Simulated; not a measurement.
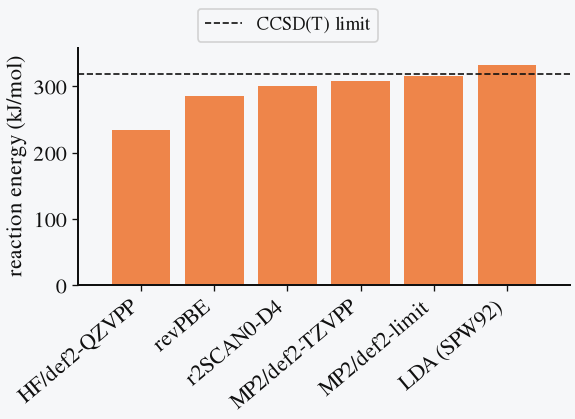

Electronic reaction energy of CH₄S₂ (CSS) → H ([H]) [doublet] + CH₃S₂ (CS[S]) [doublet] (SMILES in brackets) at several levels (functionals in def2-TZVPP unless a basis is named), isolated molecules at PBE0-D4 triple-zeta geometries, minima by their frequencies, no zero-point or thermal terms. The line is frozen-core CCSD(T) at the basis limit (MP2 extrapolated from triple and quadruple zeta, plus CCSD(T) less MP2 in a smaller set). No dispersion term is added to revPBE. The distance of MP2/def2-TZVPP to the limit includes basis error. The limit lies 6.9 kJ/mol from CCSD(T)/def2-TZVPP, so the line itself is uncertain by a part of that.

Which level comes closest to the line (CCSD(T) limit), and which misses most?

Answer. Closest MP2/def2-limit (315.1 kJ/mol), against 318.1 kJ/mol; farthest HF/def2-QZVPP (234.5 kJ/mol).

Give the values.

Answer.
```tsv
level	kJ/mol	less CCSD(T) limit
HF/def2-QZVPP	234.5	−83.5
revPBE	285.8	−32.2
r2SCAN0-D4	300.4	−17.7
MP2/def2-TZVPP	308.2	−9.9
MP2/def2-limit	315.1	−3.0
LDA (SPW92)	331.8	13.7
CCSD(T) limit	318.1	0.0
```
